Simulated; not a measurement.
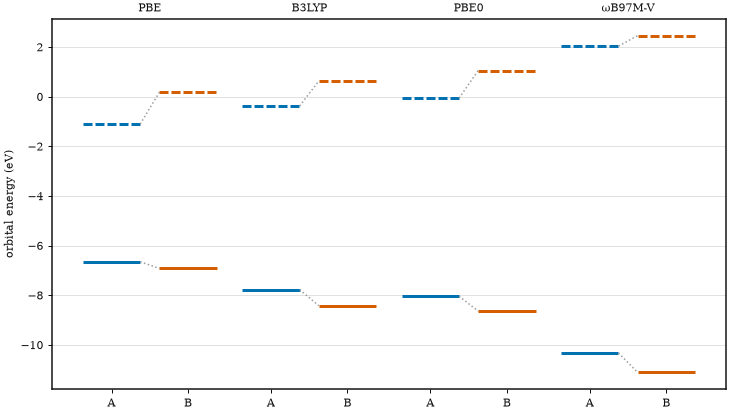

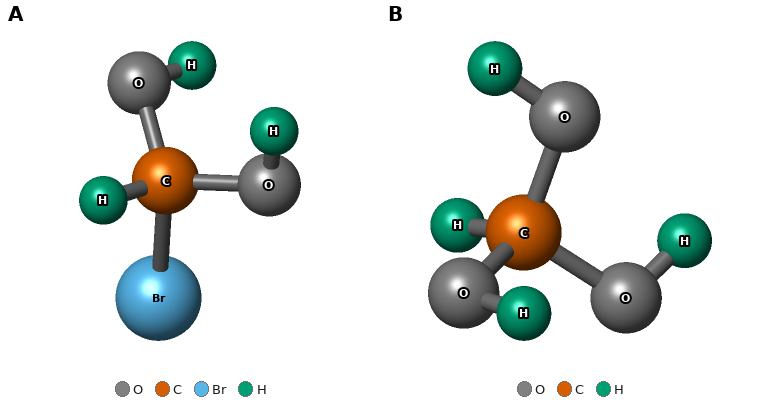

One change: A, CH₃BrO₂ (SMILES OC(O)Br), becomes B, CH₄O₃ (SMILES OC(O)O). Br on C is replaced by OH. HOMO (solid) and LUMO (dashed) computed in def2-TZVPP at PBE0-D4/def2-TZVP geometries, both minima by their frequencies, gas phase. Empty levels above zero depend strongly on the basis.

> What does the change do to HOMO and LUMO?

PBE: the HOMO falls by 0.27 eV, the LUMO rises by 1.28 eV, and the separation goes from 5.55 to 7.09 eV. B3LYP: the HOMO falls by 0.65 eV, the LUMO rises by 1.00 eV, and the separation goes from 7.40 to 9.05 eV. PBE0: the HOMO falls by 0.60 eV, the LUMO rises by 1.11 eV, and the separation goes from 7.98 to 9.70 eV. ωB97M-V: the HOMO falls by 0.78 eV, the LUMO rises by 0.42 eV, and the separation goes from 12.36 to 13.57 eV.

> Do the functionals agree on the effect?

They agree on the direction for both levels; the HOMO shift lies between −0.78 and −0.27 eV and the LUMO shift between 0.42 and 1.28 eV, while the separations themselves differ by up to 6.8 eV between functionals.
